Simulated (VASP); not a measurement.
Geometry relaxation of LiH (part 1 of 2)

System: LiH (P-3m1, 10 atoms in the cell).
Method: Kohn-Sham DFT of a periodic cell, PBE, VASP PAW PBE potentials, recommended, no spin polarisation (VASP 6.6.1).

The structure was built on a prototype by a generator; it need not be a known phase.

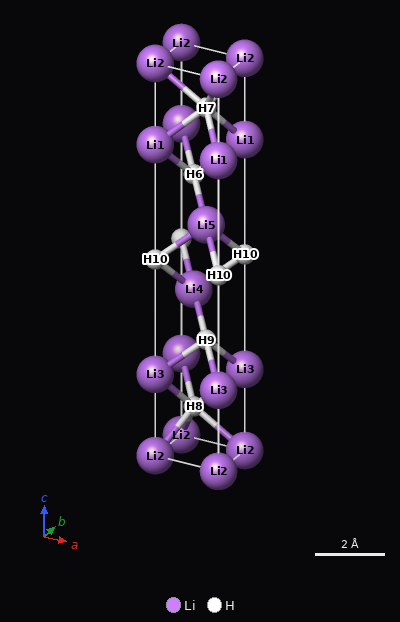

**Figure 1.** The starting structure (ball-and-stick view of the cell of the calculation, seen slightly off an axis; atoms are numbered from 1 in the order of the input).

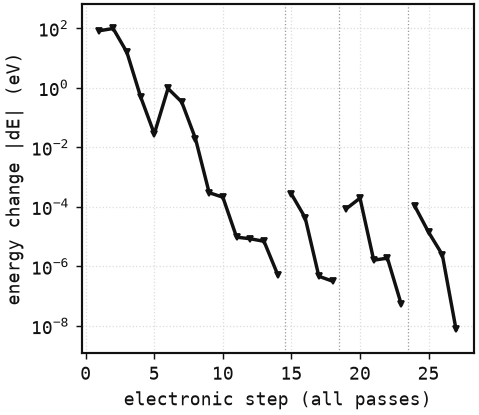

**Figure 2.** Convergence of the self-consistent field: energy change |dE| against the electronic step. Each stretch between dotted lines is the SCF of one geometry step of a relaxation. The 4 ionic steps take 4 to 14 electronic steps each. The density is held fixed in the first few steps, and dE rises again when its update begins.

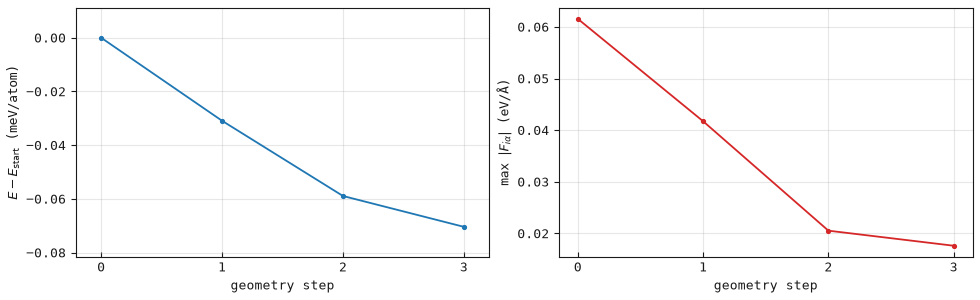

**Figure 3.** Progress of the relaxation, step by step (steps are counted from 0). The largest moves, 0.010 Å, are those of Li1 and Li3. By element the largest moves are Li 0.010 Å, H 0.002 Å. The lattice vectors keep their values. Distances before and after: Li1–H7 1.984 → 1.978 Å, Li1–H6 1.940 → 1.946 Å. The space group stays P-3m1 (No. 164). After 3 geometry steps the energy has fallen by 0.1 meV per atom. The largest force component goes from 0.062 to 0.018 eV/Å. (Atoms are counted from 1 in the order of the input.)

These pictures come from the run below.

INCAR:
```
PREC = Accurate
ENCUT = 700
EDIFF = 1E-6
ISMEAR = -1
SIGMA = 0.05
LREAL = False
LASPH = True
NELM = 100
ALGO = Normal
ISIF = 2
LWAVE = False
LCHARG = False
GGA = PE
IBRION = 2
NSW = 60
EDIFFG = -0.02
```

KPOINTS:
```
regular mesh
0
Gamma
  8 8 3
```

POSCAR:
```
LiH
1.0
    2.7000480000      0.0000000000      0.0000000000
   -1.3500192000      2.3383104000      0.0000000000
    0.0000000000      0.0000000000     11.8418100000
Li H
5 5
Direct
    0.0000000000      0.0000000000      0.7929800000
    0.0000000000      0.0000000000      0.0000000000
    0.0000000000      0.0000000000      0.2070200000
    0.3333300000      0.6666700000      0.4023000000
    0.6666700000      0.3333300000      0.5977000000
    0.3333300000      0.6666700000      0.6954100000
    0.6666700000      0.3333300000      0.8965800000
    0.3333300000      0.6666700000      0.1034200000
    0.6666700000      0.3333300000      0.3045900000
    0.0000000000      0.0000000000      0.5000000000
```

Launch command:
```bash
cat potpaw_PBE.64/Li_sv/POTCAR potpaw_PBE.64/H/POTCAR > POTCAR
mpirun -np 1 vasp_std > vasp.out
```

OSZICAR:
```
N       E                     dE             d eps       ncg     rms          rms(c)
DAV:   1     0.818513402277E+02    0.81851E+02   -0.10236E+04  1824   0.155E+03
DAV:   2    -0.154970666529E+02   -0.97348E+02   -0.95159E+02  2176   0.329E+02
DAV:   3    -0.310520592259E+02   -0.15555E+02   -0.15479E+02  3600   0.680E+01
DAV:   4    -0.315489357489E+02   -0.49688E+00   -0.49674E+00  2480   0.220E+01
DAV:   5    -0.315770421648E+02   -0.28106E-01   -0.28106E-01  3048   0.327E+00    0.655E+00
DAV:   6    -0.306376088181E+02    0.93943E+00   -0.60838E-01  2216   0.360E+00    0.337E+00
DAV:   7    -0.303069778620E+02    0.33063E+00   -0.95433E-01  2400   0.463E+00    0.480E-01
DAV:   8    -0.303265437068E+02   -0.19566E-01   -0.13145E-01  2944   0.223E+00    0.251E-01
DAV:   9    -0.303262476317E+02    0.29608E-03   -0.39871E-03  2624   0.416E-01    0.160E-01
DAV:  10    -0.303264561416E+02   -0.20851E-03   -0.70003E-04  2608   0.205E-01    0.611E-02
DAV:  11    -0.303264656227E+02   -0.94811E-05   -0.59956E-05  2544   0.818E-02    0.112E-02
DAV:  12    -0.303264740022E+02   -0.83795E-05   -0.20677E-05  3552   0.326E-02    0.214E-02
DAV:  13    -0.303264671285E+02    0.68736E-05   -0.41536E-06  2304   0.203E-02    0.279E-03
DAV:  14    -0.303264666073E+02    0.52127E-06   -0.10232E-06  1464   0.929E-03
   1 F= -.30326467E+02 E0= -.30326467E+02  d E =-.303265E+02
       N       E                     dE             d eps       ncg     rms          rms(c)
DAV:   1    -0.303267328379E+02   -0.26571E-03   -0.75632E-02  1824   0.236E+00    0.988E-03
DAV:   2    -0.303267756115E+02   -0.42774E-04   -0.45741E-04  2416   0.175E-01    0.716E-03
DAV:   3    -0.303267760712E+02   -0.45964E-06   -0.17912E-05  3112   0.317E-02    0.379E-03
DAV:   4    -0.303267757570E+02    0.31419E-06   -0.16894E-06  2224   0.148E-02
   2 F= -.30326776E+02 E0= -.30326776E+02  d E =-.309150E-03
       N       E                     dE             d eps       ncg     rms          rms(c)
DAV:   1    -0.303268617211E+02   -0.85650E-04   -0.33874E-01  1824   0.490E+00    0.202E-02
DAV:   2    -0.303270559198E+02   -0.19420E-03   -0.20833E-03  2456   0.362E-01    0.150E-02
DAV:   3    -0.303270575186E+02   -0.15988E-05   -0.75946E-05  3120   0.622E-02    0.818E-03
DAV:   4    -0.303270556500E+02    0.18686E-05   -0.87117E-06  2656   0.293E-02    0.226E-03
DAV:   5    -0.303270557042E+02   -0.54159E-07   -0.31366E-06  2624   0.160E-02
   3 F= -.30327056E+02 E0= -.30327056E+02  d E =-.589097E-03
       N       E                     dE             d eps       ncg     rms          rms(c)
DAV:   1    -0.303271590938E+02   -0.10344E-03   -0.13107E-02  1824   0.104E+00    0.143E-02
DAV:   2    -0.303271730144E+02   -0.13921E-04   -0.19354E-04  2336   0.120E-01    0.892E-03
DAV:   3    -0.303271705571E+02    0.24573E-05   -0.13265E-05  2760   0.308E-02    0.153E-03
DAV:   4    -0.303271705647E+02   -0.76211E-08   -0.20014E-06  2376   0.123E-02
   4 F= -.30327171E+02 E0= -.30327171E+02  d E =-.114861E-03
```

Parts of OUTCAR:
```
PREC = Accurate
   ENCUT = 700
   EDIFF = 1E-6
   ISMEAR = -1
   LREAL = False
   LASPH = True
   NELM = 100
   ISIF = 2
   GGA = PE
   IBRION = 2
   NSW = 60
   EDIFFG = -0.02

 ion  position               nearest neighbor table
   1  0.000  0.000  0.793-   2 2.45
   2  0.000  0.000  0.000-   1 2.45   3 2.45
   3  0.000  0.000  0.207-   2 2.45
   4  0.333  0.667  0.402-
   5  0.667  0.333  0.598-
   6  0.333  0.667  0.695-
   7  0.667  0.333  0.897-
   8  0.333  0.667  0.103-
   9  0.667  0.333  0.305-
  10  0.000  0.000  0.500-

  LATTYP: Found a hexagonal cell.
 ALAT       =     2.7000480000
 C/A-ratio  =     4.3857775862

  Lattice vectors:

 A1 = (   2.7000480000,   0.0000000000,   0.0000000000)
 A2 = (  -1.3500192000,   2.3383104000,   0.0000000000)
 A3 = (   0.0000000000,   0.0000000000,  11.8418100000)

Analysis of symmetry for initial positions (statically):
=====================================================================
 Subroutine PRICEL returns:
 Original cell was already a primitive cell.

 Routine SETGRP: Setting up the symmetry group for a
 hexagonal supercell.

 Subroutine GETGRP returns: Found  4 space group operations
 (whereof  4 operations were pure point group operations)
 out of a pool of 24 trial point group operations.

The static configuration has the point symmetry C_2h.

Analysis of symmetry for dynamics (positions and initial velocities):
=====================================================================
 Subroutine PRICEL returns:
 Original cell was already a primitive cell.

 Routine SETGRP: Setting up the symmetry group for a
 hexagonal supercell.

 Subroutine GETGRP returns: Found  4 space group operations
 (whereof  4 operations were pure point group operations)
 out of a pool of 24 trial point group operations.

The dynamic configuration has the point symmetry C_2h.

 Subroutine INISYM returns: Found  4 space group operations
 (whereof  4 operations are pure point group operations),
 and found     1 'primitive' translations

----------------------------------------------------------------------------------------

                                     Primitive cell

  volume of cell :      74.7639

  direct lattice vectors                    reciprocal lattice vectors
     2.700048000  0.000000000  0.000000000     0.370363786  0.213828849  0.000000000
    -1.350019200  2.338310400  0.000000000     0.000000000  0.427659219  0.000000000
     0.000000000  0.000000000 11.841810000     0.000000000  0.000000000  0.084446550

  length of vectors
     2.700048000  2.700045808 11.841810000     0.427658872  0.427659219  0.084446550

  position of ions in fractional coordinates (direct lattice)
     0.000000000  0.000000000  0.792980000
     0.000000000  0.000000000  0.000000000
     0.000000000  0.000000000  0.207020000
     0.333330000  0.666670000  0.402300000
     0.666670000  0.333330000  0.597700000
     0.333330000  0.666670000  0.695410000
     0.666670000  0.333330000  0.896580000
     0.333330000  0.666670000  0.103420000
     0.666670000  0.333330000  0.304590000
     0.000000000  0.000000000  0.500000000

  ion indices of the primitive-cell ions
   primitive index   ion index
                 1           1
                 2           2
                 3           3
                 4           4
                 5           5
                 6           6
                 7           7
                 8           8
                 9           9
                10          10

----------------------------------------------------------------------------------------

 KPOINTS: regular mesh

Automatic generation of k-mesh.
 Grid dimensions read from file:
 generate k-points for:    8    8    3

 Generating k-lattice:

  Cartesian coordinates                     Fractional coordinates (reciprocal lattice)
     0.046295473  0.026728606  0.000000000     0.125000000 -0.000000000  0.000000000
     0.000000000  0.053457402  0.000000000     0.000000000  0.125000000  0.000000000
     0.000000000  0.000000000  0.028148850     0.000000000  0.000000000  0.333333333

  Length of vectors
     0.053457359  0.053457402  0.028148850

  Shift w.r.t. Gamma in fractional coordinates (k-lattice)
     0.000000000  0.000000000  0.000000000

 Subroutine IBZKPT returns following result:
 ===========================================

 Found     57 irreducible k-points:

 Following reciprocal coordinates:
            Coordinates               Weight
  0.000000  0.000000  0.000000      1.000000
  0.125000  0.000000  0.000000      4.000000
 -0.125000  0.125000  0.000000      2.000000
  0.250000  0.000000  0.000000      4.000000
 -0.250000  0.250000  0.000000      2.000000
  0.375000  0.000000  0.000000      4.000000
 -0.375000  0.375000  0.000000      2.000000
  0.500000  0.000000  0.000000      2.000000
  0.500000  0.500000  0.000000      1.000000
  0.125000  0.125000  0.000000      2.000000
 -0.125000  0.250000  0.000000      4.000000
  0.250000  0.125000  0.000000      4.000000
 -0.125000  0.375000  0.000000      4.000000
 -0.375000  0.250000  0.000000      4.000000
  0.375000  0.125000  0.000000      4.000000
 -0.125000  0.500000  0.000000      4.000000
  0.500000  0.375000  0.000000      4.000000
  0.250000  0.250000  0.000000      2.000000
 -0.250000  0.500000  0.000000      4.000000
  0.375000  0.250000  0.000000      4.000000
  0.375000  0.375000  0.000000      2.000000
  0.000000  0.000000  0.333333      2.000000
  0.125000  0.000000  0.333333      4.000000
  0.000000  0.125000  0.333333      4.000000
 [... further k-points ...]
   k-points           NKPTS =     57   k-points in BZ     NKDIM =     57   number of bands    NBANDS=     16
   number of dos      NEDOS =    301   number of ions     NIONS =     10
   total plane-waves  NPLWV =  62208
   dimension x,y,z NGX =    24 NGY =   24 NGZ =  108
   dimension x,y,z NGXF=    48 NGYF=   48 NGZF=  216
   ions per type =               5   5
   NGX,Y,Z   is equivalent  to a cutoff of  14.78, 14.78, 15.16 a.u.
   NGXF,Y,Z  is equivalent  to a cutoff of  29.55, 29.55, 30.32 a.u.
 SYSTEM =  unknown system
   PREC   = accura    normal or accurate (medium, high low for compatibility)
   ISTART =      0    job   : 0-new  1-cont  2-samecut
   ICHARG =      2    charge: 1-file 2-atom 10-const
   ISPIN  =      1    spin polarized calculation?
   LNONCOLLINEAR =      F non collinear calculations
   LSORBIT =      F    spin-orbit coupling
   LASPH  =      T    aspherical Exc in radial PAW
   ENCUT  =  700.0 eV  51.45 Ry    7.17 a.u.   5.82  5.82 25.55*2*pi/ulx,y,z
   NELM   =    100;   NELMIN=  2; NELMDL= -5     # of ELM steps
   EDIFF  = 0.1E-05   stopping-criterion for ELM
   LREAL  =      F    real-space projection
   EDIFFG = -.2E-01   stopping-criterion for IOM
   NSW    =     60    number of steps for IOM
   IBRION =      2    ionic relax: 0-MD 1-quasi-New 2-CG
   NFREE  =      1    steps in history (QN), initial steepest desc. (CG)
   ISIF   =      2    stress and relaxation
   ISYM   =      2    0-nonsym 1-usesym 2-fastsym
   POTIM  = 0.5000    time-step for ionic-motion
   TEBEG  =    0.0;   TEEND  =   0.0 temperature during run
   PSTRESS=    0.0 pullay stress
   NELECT =      20.0000    total number of electrons
   NUPDOWN=      -1.0000    fix difference up-down
   EMIN   =  10.00;   EMAX   =-10.00  energy-range for DOS
   EFERMI =   0.00;   METHOD = LEGACY
   ISMEAR =    -1;   SIGMA  =   0.05  broadening in eV -4-tet -1-fermi 0-gaus
   EFERMI_NEDOS =   21; number of points for ismear=-14 and -15
   IALGO  =     38    algorithm
   IMIX   =      4    mixing-type and parameters
     AMIX     =   0.40;   BMIX     =  1.00
     AMIX_MAG =   1.60;   BMIX_MAG =  1.00
  volume/ion in A,a.u.               =       7.48        50.45
  Fermi-wavevector in a.u.,A,eV,Ry     =   1.054842  1.993363 15.139101  1.112693
  Thomas-Fermi vector in A             =   2.190018
   LORBIT       =      0    0 simple, 1 ext, 2 COOP (PROOUT), +10 PAW based schemes
   GGA     = PE    functional components
   LHFCALC =     F    Hartree Fock is set to
   AEXX    =    0.0000 exact exchange contribution
   IVDW    =     0    specifies the selected vdW correction
   LEPSILON=     F    determine dielectric tensor
   LRPA    =     F    only Hartree local field effects (RPA)
 conjugate gradient relaxation of ions
 non-spin polarized calculation
  energy-cutoff  :      700.00
  volume of cell :       74.76
 maximum number of plane-waves:      3168
   NGX = 11   NGY = 11   NGZ = 51

--------------------------------------- Ionic step        1  -------------------------------------------

 number of electron      19.9999996 magnetization

 Free energy of the ion-electron system (eV)
  ---------------------------------------------------
  ext. energy  EPLUGINS =         0.00000000
  ---------------------------------------------------
  free energy    TOTEN  =       -30.32646661 eV

  energy without entropy =      -30.32646661  energy(sigma->0) =      -30.32646661

------------------------ aborting loop because EDIFF is reached ----------------------------------------

  FORCE on cell =-STRESS in cart. coord.  units (eV):
  Direction    XX          YY          ZZ          XY          YZ          ZX
  --------------------------------------------------------------------------------------
  -------------------------------------------------------------------------------------
  Total        2.2329437      2.2328138     -0.2864932     -0.0001084     -0.0000037      0.0000064
  in kB       47.8516178     47.8488326     -6.1395018     -0.0023224     -0.0000786      0.0001365
  external PRESSURE =      29.8536495 kB  Pullay stress =       0.0000000 kB

 VOLUME and BASIS-vectors are now :
 -----------------------------------------------------------------------------
  energy-cutoff  :      700.00
  volume of cell :       74.76
      direct lattice vectors                 reciprocal lattice vectors
     2.700048000  0.000000000  0.000000000     0.370363786  0.213828849  0.000000000
    -1.350019200  2.338310400  0.000000000     0.000000000  0.427659219  0.000000000
     0.000000000  0.000000000 11.841810000     0.000000000  0.000000000  0.084446550

 POSITION                                       TOTAL-FORCE (eV/Angst)
 -----------------------------------------------------------------------------------
      0.00000      0.00000      9.39032        -0.000003      0.000002      0.061562
      0.00000      0.00000      0.00000         0.000000     -0.000000     -0.000000
      0.00000      0.00000      2.45149         0.000003     -0.000002     -0.061562
     -0.00001      1.55888      4.76396         0.000039     -0.000023      0.000469
      1.35004      0.77943      7.07785        -0.000039      0.000023     -0.000469
     -0.00001      1.55888      8.23491         0.000042     -0.000024      0.001262
      1.35004      0.77943     10.61713        -0.000026      0.000015     -0.000314
     -0.00001      1.55888      1.22468         0.000026     -0.000015      0.000314
      1.35004      0.77943      3.60690        -0.000042      0.000024     -0.001262
      0.00000      0.00000      5.92091         0.000000     -0.000000     -0.000000
 -----------------------------------------------------------------------------------
    total drift:                                0.000000      0.000000      0.000000
```

Run time: the PBE relaxation behind this (10 atoms in its input) took 86 s on one MPI rank of Intel Xeon 6975P-C (Granite Rapids). The host was shared with other jobs.
